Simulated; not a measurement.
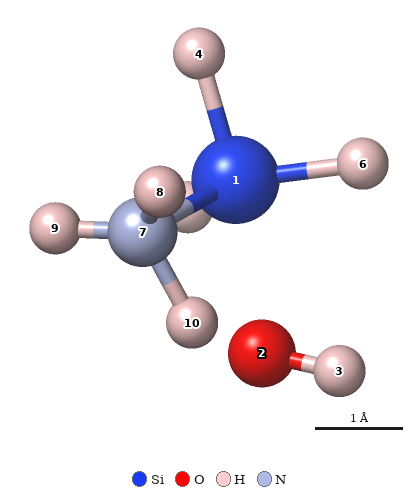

Fig. 1: The input geometry (ball-and-stick view, seen at a tilt; atoms are numbered from 1 in the order of the input). Bond lengths as drawn: H–N 1.02 to 1.22 Å, H–O 0.97 Å, H–Si 1.48 to 1.52 Å and N–Si 1.92 Å.

# Molecular dynamics of SiNH7O (part 1 of 3)

The run: molecular dynamics of SiNH7O. Method and program: RKS B3LYP/6-31G*.

It belongs to a series of runs on one base structure; here: dynamics from the highest image of the converged band. Figures and captions count atoms from 1; the log counts them from 0 in places.

## Input
```yaml
crystal:
  periodic: [false, false, false]
  atoms:
    - { symbol: Si, position_ang: [0.144283, -0.243724, -0.014476] }
    - { symbol: O, position_ang: [-0.450208, -0.212812, 1.938913] }
    - { symbol: H, position_ang: [-1.326453, -0.607186, 2.068375] }
    - { symbol: H, position_ang: [0.806869, -0.549967, -1.348809] }
    - { symbol: H, position_ang: [0.489978, 1.191784, 0.125716] }
    - { symbol: H, position_ang: [-1.240122, -0.685152, -0.362417] }
    - { symbol: "N", position_ang: [1.258351, -1.441963, 0.989572] }
    - { symbol: H, position_ang: [1.233544, -2.410262, 0.672895] }
    - { symbol: H, position_ang: [2.233724, -1.152803, 1.060767] }
    - { symbol: H, position_ang: [0.499035, -1.089413, 1.878762] }
basis:
  gaussian: { orbitals: "6-31G*" }
hamiltonian:
  xc: b3lyp
md:
  timestep: 0.5
  n_steps: 200
  ensemble: nve
  temperature: 300.0
  initial_velocities: maxwell_boltzmann
  seed: 3689
```

Launch command:
```bash
dft run input.yaml --threads 1 --pin off --max-ram 2048MiB --backend cpu --events-out ev --progress --plain --runs-dir out
```

## What the program printed
```
Engine: dft, aarch64-unknown-linux-gnu
Functional definition: B3LYP
  parameter a0 = 0.2
  parameter ax = 0.72
  parameter ac = 0.81
  exchange = (1 - a0 - ax)*slater_x + ax*b88_x + a0*exact_x
  correlation = (1 - ac)*vwn_rpa_c + ac*lyp_c
711 factors; integrals over basis functions are off by at most 6.3e-4 eV
mean field evaluation 1: about -11520.7619 eV, gradient 6.3e1 eV
mean field evaluation 2: about -11510.3162 eV, gradient 9.6e1 eV
mean field evaluation 4: about -11527.8910 eV, gradient 6.0e0 eV
mean field evaluation 8: about -11527.9721 eV, gradient 2.8e-2 eV
mean field -11527.97210235 eV, -423.6451608213 hartree, gradient 1.9e-5 eV, S^2 0.000000; 0 other end points of the search recorded, 0 dependent functions left out
the calculation of the forces begins
reference -11527.97231228 eV, -423.6451685359 hartree; 18, 18 occupied and 45, 45 virtual orbitals, 711 factors
md step     0: t =     0.00 fs  T =   300.0 K  F+E_penalty+E_count = -11527.97210235 eV  E_kin = 0.310224 eV  conserved = -11527.66187835 eV  (23 SCF iters)
these checks for a lower state are left out or cut short: starts, cluster_reference, orbital_swaps, neighbouring_geometries, increment
711 factors; integrals over basis functions are off by at most 6.2e-4 eV
mean field evaluation 16: about -11527.9459 eV, gradient 3.8e-3 eV
mean field -11527.95959682 eV, -423.6447012513 hartree, gradient 6.6e-5 eV, S^2 0.000000; 0 other end points of the search recorded, 0 dependent functions left out
the calculation of the forces begins
reference -11527.95980634 eV, -423.6447089512 hartree; 18, 18 occupied and 45, 45 virtual orbitals, 711 factors
md step     1: t =     0.50 fs  T =   288.4 K  F+E_penalty+E_count = -11527.95959682 eV  E_kin = 0.298180 eV  conserved = -11527.66141702 eV  (24 SCF iters)
[... from here on the SCF iterations and repeated set-up lines of each step are left out, up to the last step ...]
md step     2: t =     1.00 fs  T =   258.4 K  F+E_penalty+E_count = -11527.92780864 eV  E_kin = 0.267167 eV  conserved = -11527.66064136 eV  (24 SCF iters)
md step     3: t =     1.50 fs  T =   221.0 K  F+E_penalty+E_count = -11527.88845520 eV  E_kin = 0.228576 eV  conserved = -11527.65987888 eV  (24 SCF iters)
md step     4: t =     2.00 fs  T =   187.7 K  F+E_penalty+E_count = -11527.85342350 eV  E_kin = 0.194082 eV  conserved = -11527.65934153 eV  (25 SCF iters)
md step     5: t =     2.50 fs  T =   166.4 K  F+E_penalty+E_count = -11527.83122796 eV  E_kin = 0.172090 eV  conserved = -11527.65913749 eV  (23 SCF iters)
md step     6: t =     3.00 fs  T =   160.4 K  F+E_penalty+E_count = -11527.82512375 eV  E_kin = 0.165822 eV  conserved = -11527.65930158 eV  (25 SCF iters)
md step     7: t =     3.50 fs  T =   167.0 K  F+E_penalty+E_count = -11527.83250501 eV  E_kin = 0.172702 eV  conserved = -11527.65980317 eV  (25 SCF iters)
md step     8: t =     4.00 fs  T =   178.9 K  F+E_penalty+E_count = -11527.84549386 eV  E_kin = 0.184973 eV  conserved = -11527.66052131 eV  (25 SCF iters)
md step     9: t =     4.50 fs  T =   185.5 K  F+E_penalty+E_count = -11527.85305083 eV  E_kin = 0.191842 eV  conserved = -11527.66120927 eV  (24 SCF iters)
md step    10: t =     5.00 fs  T =   177.5 K  F+E_penalty+E_count = -11527.84502521 eV  E_kin = 0.183519 eV  conserved = -11527.66150605 eV  (24 SCF iters)
md step    11: t =     5.50 fs  T =   151.5 K  F+E_penalty+E_count = -11527.81771299 eV  E_kin = 0.156616 eV  conserved = -11527.66109679 eV  (24 SCF iters)
md step    12: t =     6.00 fs  T =   114.3 K  F+E_penalty+E_count = -11527.77827700 eV  E_kin = 0.118239 eV  conserved = -11527.66003806 eV  (25 SCF iters)
md step    13: t =     6.50 fs  T =    81.6 K  F+E_penalty+E_count = -11527.74331639 eV  E_kin = 0.084360 eV  conserved = -11527.65895678 eV  (25 SCF iters)
md step    14: t =     7.00 fs  T =    68.3 K  F+E_penalty+E_count = -11527.72925614 eV  E_kin = 0.070594 eV  conserved = -11527.65866256 eV  (23 SCF iters)
md step    15: t =     7.50 fs  T =    78.5 K  F+E_penalty+E_count = -11527.74054906 eV  E_kin = 0.081183 eV  conserved = -11527.65936599 eV  (23 SCF iters)
md step    16: t =     8.00 fs  T =   102.6 K  F+E_penalty+E_count = -11527.76660772 eV  E_kin = 0.106132 eV  conserved = -11527.66047617 eV  (25 SCF iters)
md step    17: t =     8.50 fs  T =   124.8 K  F+E_penalty+E_count = -11527.79027249 eV  E_kin = 0.129032 eV  conserved = -11527.66124021 eV  (24 SCF iters)
md step    18: t =     9.00 fs  T =   133.2 K  F+E_penalty+E_count = -11527.79905533 eV  E_kin = 0.137714 eV  conserved = -11527.66134177 eV  (24 SCF iters)
md step    19: t =     9.50 fs  T =   125.2 K  F+E_penalty+E_count = -11527.79040876 eV  E_kin = 0.129496 eV  conserved = -11527.66091252 eV  (25 SCF iters)
md step    20: t =    10.00 fs  T =   106.4 K  F+E_penalty+E_count = -11527.77023508 eV  E_kin = 0.109983 eV  conserved = -11527.66025197 eV  (24 SCF iters)
md step    21: t =    10.50 fs  T =    85.9 K  F+E_penalty+E_count = -11527.74845471 eV  E_kin = 0.088829 eV  conserved = -11527.65962526 eV  (25 SCF iters)
md step    22: t =    11.00 fs  T =    73.1 K  F+E_penalty+E_count = -11527.73478385 eV  E_kin = 0.075578 eV  conserved = -11527.65920553 eV  (22 SCF iters)
md step    23: t =    11.50 fs  T =    74.2 K  F+E_penalty+E_count = -11527.73582600 eV  E_kin = 0.076739 eV  conserved = -11527.65908749 eV  (22 SCF iters)
md step    24: t =    12.00 fs  T =    91.0 K  F+E_penalty+E_count = -11527.75343297 eV  E_kin = 0.094126 eV  conserved = -11527.65930729 eV  (22 SCF iters)
md step    25: t =    12.50 fs  T =   120.2 K  F+E_penalty+E_count = -11527.78410764 eV  E_kin = 0.124267 eV  conserved = -11527.65984048 eV  (25 SCF iters)
md step    26: t =    13.00 fs  T =   153.7 K  F+E_penalty+E_count = -11527.81950193 eV  E_kin = 0.158930 eV  conserved = -11527.66057209 eV  (24 SCF iters)
md step    27: t =    13.50 fs  T =   181.0 K  F+E_penalty+E_count = -11527.84842398 eV  E_kin = 0.187163 eV  conserved = -11527.66126068 eV  (24 SCF iters)
md step    28: t =    14.00 fs  T =   192.7 K  F+E_penalty+E_count = -11527.86077737 eV  E_kin = 0.199221 eV  conserved = -11527.66155646 eV  (24 SCF iters)
md step    29: t =    14.50 fs  T =   185.4 K  F+E_penalty+E_count = -11527.85290820 eV  E_kin = 0.191738 eV  conserved = -11527.66117068 eV  (24 SCF iters)
md step    30: t =    15.00 fs  T =   165.8 K  F+E_penalty+E_count = -11527.83160703 eV  E_kin = 0.171416 eV  conserved = -11527.66019068 eV  (24 SCF iters)
md step    31: t =    15.50 fs  T =   148.0 K  F+E_penalty+E_count = -11527.81224843 eV  E_kin = 0.153017 eV  conserved = -11527.65923135 eV  (26 SCF iters)
md step    32: t =    16.00 fs  T =   145.5 K  F+E_penalty+E_count = -11527.80943106 eV  E_kin = 0.150418 eV  conserved = -11527.65901263 eV  (25 SCF iters)
md step    33: t =    16.50 fs  T =   161.3 K  F+E_penalty+E_count = -11527.82649310 eV  E_kin = 0.166837 eV  conserved = -11527.65965622 eV  (25 SCF iters)
md step    34: t =    17.00 fs  T =   186.7 K  F+E_penalty+E_count = -11527.85369537 eV  E_kin = 0.193097 eV  conserved = -11527.66059857 eV  (25 SCF iters)
md step    35: t =    17.50 fs  T =   208.0 K  F+E_penalty+E_count = -11527.87632368 eV  E_kin = 0.215118 eV  conserved = -11527.66120595 eV  (24 SCF iters)
md step    36: t =    18.00 fs  T =   215.7 K  F+E_penalty+E_count = -11527.88425666 eV  E_kin = 0.223009 eV  conserved = -11527.66124785 eV  (24 SCF iters)
md step    37: t =    18.50 fs  T =   208.0 K  F+E_penalty+E_count = -11527.87595071 eV  E_kin = 0.215099 eV  conserved = -11527.66085187 eV  (24 SCF iters)
md step    38: t =    19.00 fs  T =   190.2 K  F+E_penalty+E_count = -11527.85692540 eV  E_kin = 0.196663 eV  conserved = -11527.66026219 eV  (25 SCF iters)
md step    39: t =    19.50 fs  T =   170.6 K  F+E_penalty+E_count = -11527.83611122 eV  E_kin = 0.176421 eV  conserved = -11527.65969023 eV  (24 SCF iters)
md step    40: t =    20.00 fs  T =   157.8 K  F+E_penalty+E_count = -11527.82244182 eV  E_kin = 0.163160 eV  conserved = -11527.65928132 eV  (24 SCF iters)
md step    41: t =    20.50 fs  T =   157.9 K  F+E_penalty+E_count = -11527.82240108 eV  E_kin = 0.163274 eV  conserved = -11527.65912723 eV  (24 SCF iters)
md step    42: t =    21.00 fs  T =   173.3 K  F+E_penalty+E_count = -11527.83846204 eV  E_kin = 0.179186 eV  conserved = -11527.65927627 eV  (24 SCF iters)
md step    43: t =    21.50 fs  T =   201.7 K  F+E_penalty+E_count = -11527.86832217 eV  E_kin = 0.208599 eV  conserved = -11527.65972269 eV  (24 SCF iters)
md step    44: t =    22.00 fs  T =   236.7 K  F+E_penalty+E_count = -11527.90512430 eV  E_kin = 0.244753 eV  conserved = -11527.66037102 eV  (24 SCF iters)
md step    45: t =    22.50 fs  T =   269.0 K  F+E_penalty+E_count = -11527.93917056 eV  E_kin = 0.278173 eV  conserved = -11527.66099800 eV  (24 SCF iters)
md step    46: t =    23.00 fs  T =   290.4 K  F+E_penalty+E_count = -11527.96157138 eV  E_kin = 0.300292 eV  conserved = -11527.66127952 eV  (24 SCF iters)
md step    47: t =    23.50 fs  T =   298.0 K  F+E_penalty+E_count = -11527.96917132 eV  E_kin = 0.308193 eV  conserved = -11527.66097796 eV  (24 SCF iters)
md step    48: t =    24.00 fs  T =   297.4 K  F+E_penalty+E_count = -11527.96776855 eV  E_kin = 0.307517 eV  conserved = -11527.66025112 eV  (24 SCF iters)
md step    49: t =    24.50 fs  T =   299.4 K  F+E_penalty+E_count = -11527.96929869 eV  E_kin = 0.309583 eV  conserved = -11527.65971604 eV  (24 SCF iters)
md step    50: t =    25.00 fs  T =   312.1 K  F+E_penalty+E_count = -11527.98264018 eV  E_kin = 0.322731 eV  conserved = -11527.65990878 eV  (24 SCF iters)
md step    51: t =    25.50 fs  T =   333.9 K  F+E_penalty+E_count = -11528.00593038 eV  E_kin = 0.345297 eV  conserved = -11527.66063367 eV  (24 SCF iters)
md step    52: t =    26.00 fs  T =   356.0 K  F+E_penalty+E_count = -11528.02925708 eV  E_kin = 0.368113 eV  conserved = -11527.66114423 eV  (24 SCF iters)
md step    53: t =    26.50 fs  T =   371.5 K  F+E_penalty+E_count = -11528.04516658 eV  E_kin = 0.384182 eV  conserved = -11527.66098443 eV  (24 SCF iters)
md step    54: t =    27.00 fs  T =   381.9 K  F+E_penalty+E_count = -11528.05536597 eV  E_kin = 0.394945 eV  conserved = -11527.66042117 eV  (24 SCF iters)
md step    55: t =    27.50 fs  T =   393.8 K  F+E_penalty+E_count = -11528.06733428 eV  E_kin = 0.407271 eV  conserved = -11527.66006347 eV  (24 SCF iters)
md step    56: t =    28.00 fs  T =   411.6 K  F+E_penalty+E_count = -11528.08588645 eV  E_kin = 0.425672 eV  conserved = -11527.66021490 eV  (24 SCF iters)
md step    57: t =    28.50 fs  T =   433.3 K  F+E_penalty+E_count = -11528.10873733 eV  E_kin = 0.448073 eV  conserved = -11527.66066408 eV  (24 SCF iters)
md step    58: t =    29.00 fs  T =   452.8 K  F+E_penalty+E_count = -11528.12922210 eV  E_kin = 0.468200 eV  conserved = -11527.66102180 eV  (24 SCF iters)
md step    59: t =    29.50 fs  T =   464.8 K  F+E_penalty+E_count = -11528.14175923 eV  E_kin = 0.480656 eV  conserved = -11527.66110346 eV  (24 SCF iters)
md step    60: t =    30.00 fs  T =   467.8 K  F+E_penalty+E_count = -11528.14468321 eV  E_kin = 0.483697 eV  conserved = -11527.66098663 eV  (24 SCF iters)
md step    61: t =    30.50 fs  T =   462.8 K  F+E_penalty+E_count = -11528.13937706 eV  E_kin = 0.478540 eV  conserved = -11527.66083688 eV  (25 SCF iters)
md step    62: t =    31.00 fs  T =   451.9 K  F+E_penalty+E_count = -11528.12803698 eV  E_kin = 0.467305 eV  conserved = -11527.66073168 eV  (24 SCF iters)
md step    63: t =    31.50 fs  T =   437.1 K  F+E_penalty+E_count = -11528.11263453 eV  E_kin = 0.452042 eV  conserved = -11527.66059224 eV  (25 SCF iters)
md step    64: t =    32.00 fs  T =   421.5 K  F+E_penalty+E_count = -11528.09607167 eV  E_kin = 0.435817 eV  conserved = -11527.66025517 eV  (25 SCF iters)
md step    65: t =    32.50 fs  T =   410.7 K  F+E_penalty+E_count = -11528.08436210 eV  E_kin = 0.424675 eV  conserved = -11527.65968746 eV  (25 SCF iters)
md step    66: t =    33.00 fs  T =   413.4 K  F+E_penalty+E_count = -11528.08666820 eV  E_kin = 0.427466 eV  conserved = -11527.65920214 eV  (25 SCF iters)
md step    67: t =    33.50 fs  T =   436.1 K  F+E_penalty+E_count = -11528.11033707 eV  E_kin = 0.450981 eV  conserved = -11527.65935572 eV  (24 SCF iters)
md step    68: t =    34.00 fs  T =   476.2 K  F+E_penalty+E_count = -11528.15284987 eV  E_kin = 0.492429 eV  conserved = -11527.66042050 eV  (24 SCF iters)
md step    69: t =    34.50 fs  T =   518.7 K  F+E_penalty+E_count = -11528.19828807 eV  E_kin = 0.536333 eV  conserved = -11527.66195527 eV  (24 SCF iters)
md step    70: t =    35.00 fs  T =   542.7 K  F+E_penalty+E_count = -11528.22422056 eV  E_kin = 0.561207 eV  conserved = -11527.66301320 eV  (24 SCF iters)
md step    71: t =    35.50 fs  T =   534.9 K  F+E_penalty+E_count = -11528.21594341 eV  E_kin = 0.553172 eV  conserved = -11527.66277115 eV  (24 SCF iters)
md step    72: t =    36.00 fs  T =   500.4 K  F+E_penalty+E_count = -11528.17860430 eV  E_kin = 0.517456 eV  conserved = -11527.66114866 eV  (24 SCF iters)
md step    73: t =    36.50 fs  T =   462.8 K  F+E_penalty+E_count = -11528.13767580 eV  E_kin = 0.478527 eV  conserved = -11527.65914925 eV  (24 SCF iters)
md step    74: t =    37.00 fs  T =   449.8 K  F+E_penalty+E_count = -11528.12344022 eV  E_kin = 0.465137 eV  conserved = -11527.65830276 eV  (24 SCF iters)
md step    75: t =    37.50 fs  T =   473.4 K  F+E_penalty+E_count = -11528.14867328 eV  E_kin = 0.489484 eV  conserved = -11527.65918950 eV  (24 SCF iters)
md step    76: t =    38.00 fs  T =   521.6 K  F+E_penalty+E_count = -11528.20020837 eV  E_kin = 0.539345 eV  conserved = -11527.66086339 eV  (24 SCF iters)
md step    77: t =    38.50 fs  T =   570.6 K  F+E_penalty+E_count = -11528.25214838 eV  E_kin = 0.590087 eV  conserved = -11527.66206165 eV  (24 SCF iters)
md step    78: t =    39.00 fs  T =   601.7 K  F+E_penalty+E_count = -11528.28451378 eV  E_kin = 0.622160 eV  conserved = -11527.66235366 eV  (24 SCF iters)
md step    79: t =    39.50 fs  T =   608.1 K  F+E_penalty+E_count = -11528.29082781 eV  E_kin = 0.628816 eV  conserved = -11527.66201135 eV  (24 SCF iters)
md step    80: t =    40.00 fs  T =   593.6 K  F+E_penalty+E_count = -11528.27517165 eV  E_kin = 0.613792 eV  conserved = -11527.66137940 eV  (23 SCF iters)
md step    81: t =    40.50 fs  T =   567.4 K  F+E_penalty+E_count = -11528.24728204 eV  E_kin = 0.586705 eV  conserved = -11527.66057710 eV  (23 SCF iters)
md step    82: t =    41.00 fs  T =   542.2 K  F+E_penalty+E_count = -11528.22030756 eV  E_kin = 0.560681 eV  conserved = -11527.65962631 eV  (24 SCF iters)
md step    83: t =    41.50 fs  T =   532.8 K  F+E_penalty+E_count = -11528.20967336 eV  E_kin = 0.550918 eV  conserved = -11527.65875541 eV  (24 SCF iters)
md step    84: t =    42.00 fs  T =   551.7 K  F+E_penalty+E_count = -11528.22895834 eV  E_kin = 0.570463 eV  conserved = -11527.65849536 eV  (24 SCF iters)
md step    85: t =    42.50 fs  T =   602.0 K  F+E_penalty+E_count = -11528.28182926 eV  E_kin = 0.622526 eV  conserved = -11527.65930285 eV  (24 SCF iters)
md step    86: t =    43.00 fs  T =   671.7 K  F+E_penalty+E_count = -11528.35563114 eV  E_kin = 0.694602 eV  conserved = -11527.66102896 eV  (24 SCF iters)
md step    87: t =    43.50 fs  T =   736.1 K  F+E_penalty+E_count = -11528.42405228 eV  E_kin = 0.761177 eV  conserved = -11527.66287516 eV  (24 SCF iters)
md step    88: t =    44.00 fs  T =   769.4 K  F+E_penalty+E_count = -11528.45948589 eV  E_kin = 0.795653 eV  conserved = -11527.66383285 eV  (24 SCF iters)
md step    89: t =    44.50 fs  T =   759.6 K  F+E_penalty+E_count = -11528.44862105 eV  E_kin = 0.785457 eV  conserved = -11527.66316359 eV  (24 SCF iters)
md step    90: t =    45.00 fs  T =   718.0 K  F+E_penalty+E_count = -11528.40335751 eV  E_kin = 0.742428 eV  conserved = -11527.66092984 eV  (24 SCF iters)
md step    91: t =    45.50 fs  T =   677.1 K  F+E_penalty+E_count = -11528.35862044 eV  E_kin = 0.700144 eV  conserved = -11527.65847648 eV  (24 SCF iters)
md step    92: t =    46.00 fs  T =   670.9 K  F+E_penalty+E_count = -11528.35145618 eV  E_kin = 0.693729 eV  conserved = -11527.65772757 eV  (23 SCF iters)
md step    93: t =    46.50 fs  T =   709.8 K  F+E_penalty+E_count = -11528.39317389 eV  E_kin = 0.733970 eV  conserved = -11527.65920381 eV  (24 SCF iters)
md step    94: t =    47.00 fs  T =   774.0 K  F+E_penalty+E_count = -11528.46182665 eV  E_kin = 0.800358 eV  conserved = -11527.66146834 eV  (24 SCF iters)
md step    95: t =    47.50 fs  T =   831.1 K  F+E_penalty+E_count = -11528.52236478 eV  E_kin = 0.859444 eV  conserved = -11527.66292039 eV  (24 SCF iters)
md step    96: t =    48.00 fs  T =   858.1 K  F+E_penalty+E_count = -11528.55050744 eV  E_kin = 0.887379 eV  conserved = -11527.66312836 eV  (24 SCF iters)
md step    97: t =    48.50 fs  T =   849.4 K  F+E_penalty+E_count = -11528.54081642 eV  E_kin = 0.878351 eV  conserved = -11527.66246522 eV  (24 SCF iters)
md step    98: t =    49.00 fs  T =   813.2 K  F+E_penalty+E_count = -11528.50232444 eV  E_kin = 0.840961 eV  conserved = -11527.66136309 eV  (24 SCF iters)
md step    99: t =    49.50 fs  T =   765.8 K  F+E_penalty+E_count = -11528.45201657 eV  E_kin = 0.791917 eV  conserved = -11527.66010005 eV  (24 SCF iters)
md step   100: t =    50.00 fs  T =   726.2 K  F+E_penalty+E_count = -11528.40988298 eV  E_kin = 0.750915 eV  conserved = -11527.65896784 eV  (25 SCF iters)
md step   101: t =    50.50 fs  T =   711.1 K  F+E_penalty+E_count = -11528.39374701 eV  E_kin = 0.735368 eV  conserved = -11527.65837864 eV  (24 SCF iters)
md step   102: t =    51.00 fs  T =   729.2 K  F+E_penalty+E_count = -11528.41270794 eV  E_kin = 0.754032 eV  conserved = -11527.65867632 eV  (24 SCF iters)
md step   103: t =    51.50 fs  T =   775.7 K  F+E_penalty+E_count = -11528.46202447 eV  E_kin = 0.802187 eV  conserved = -11527.65983721 eV  (24 SCF iters)
md step   104: t =    52.00 fs  T =   833.8 K  F+E_penalty+E_count = -11528.52363632 eV  E_kin = 0.862202 eV  conserved = -11527.66143391 eV  (24 SCF iters)
md step   105: t =    52.50 fs  T =   880.0 K  F+E_penalty+E_count = -11528.57288243 eV  E_kin = 0.910026 eV  conserved = -11527.66285649 eV  (24 SCF iters)
md step   106: t =    53.00 fs  T =   894.3 K  F+E_penalty+E_count = -11528.58829820 eV  E_kin = 0.924823 eV  conserved = -11527.66347532 eV  (23 SCF iters)
md step   107: t =    53.50 fs  T =   869.3 K  F+E_penalty+E_count = -11528.56170142 eV  E_kin = 0.898953 eV  conserved = -11527.66274847 eV  (23 SCF iters)
```

Run time: the B3LYP/6-31G* dynamics run behind this (10 atoms in its input) needed 7.5 min on one thread of Arm Neoverse V1, with a peak memory of 0.12 GiB. The host was shared, so the time is rough. The program was a development build.
